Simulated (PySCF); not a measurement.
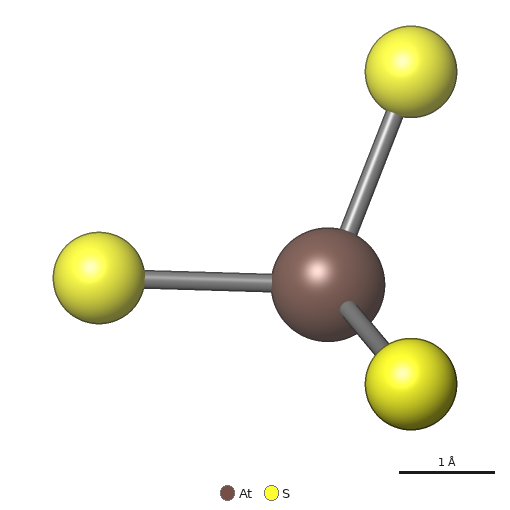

State: charge −1, singlet. Computed geometry: PBE0/def2-SVPD with core potentials optimisation.

Question: Give the formula.

Answer: S₃At⁻, 4 atoms: 3 sulfur and 1 astatine.

Question: How many atoms are distinct by symmetry?

Answer: 2: 1 At, 3 S.

More results for the same structure follow; atom numbers are the same in all pictures, views and colours differ.

**Shape**

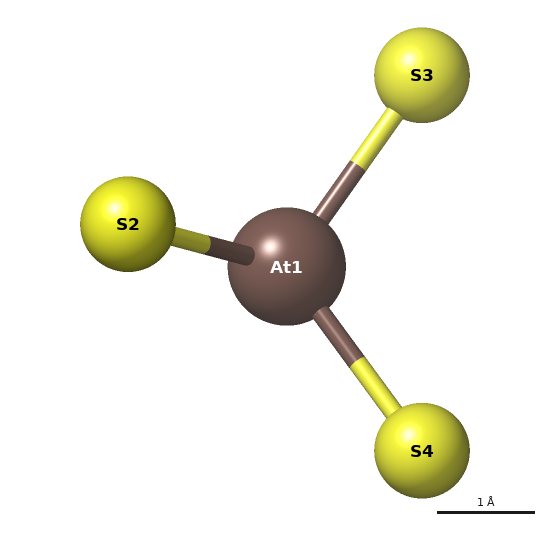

The atoms are numbered.

Give the bond lengths.

```json
{"bond": "At1–S2", "length (Å)": "2.439"}
{"bond": "At1–S3", "length (Å)": "2.439"}
{"bond": "At1–S4", "length (Å)": "2.439"}
```

**Charges**

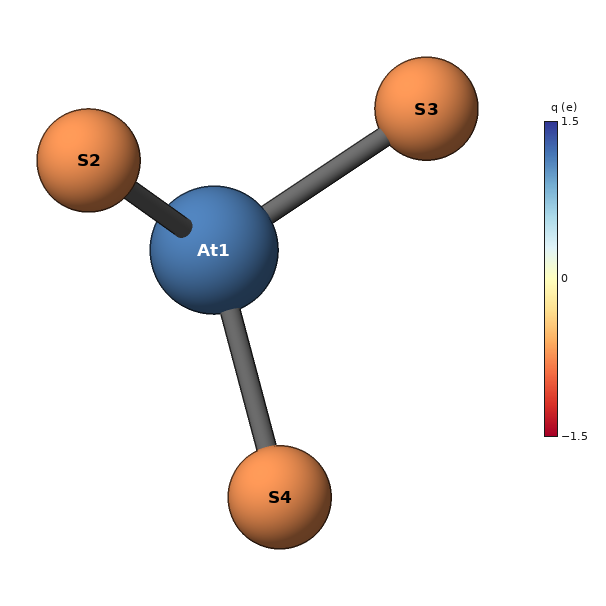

Atoms are coloured by their atomic polar tensor charges. Method: RKS-based PBE0, At def2-SVPD with ECP60, S def2-SVPD; scalar-relativistic core potentials; density fitting (PySCF 2.14.0).

Give the atomic polar tensor charges atom by atom.

```tsv
atom	value (e)
At1	1.13
S2	−0.71
S3	−0.71
S4	−0.71
```

**Electronic properties**

Method: RKS-based PBE0, At def2-SVPD with ECP60, S def2-SVPD; scalar-relativistic core potentials; density fitting (PySCF 2.14.0).

What does the calculation give?

- HOMO energy (Kohn–Sham orbital): −2.66 eV
- mean static polarisability: 148.0 bohr³
- ideal-gas entropy at 298 K (rigid rotor, harmonic): 347.2 J/(mol K)
- harmonic zero-point energy: 8.3 kJ/mol

**Vibrations**

Harmonic vibrations computed with RKS-based PBE0, At def2-SVPD with ECP60, S def2-SVPD; scalar-relativistic core potentials; density fitting (PySCF 2.14.0) at a stationary point of the same level.

Question: How many vibrational modes are there, and where do they lie?

Answer: 6 modes: 112, 112, 127, 345, 345, 354 cm⁻¹.

The PySCF run behind this (4 atoms in its input) needed 36 s on 2 threads of Arm Neoverse V2. The host was shared with other jobs, which can slow a run.
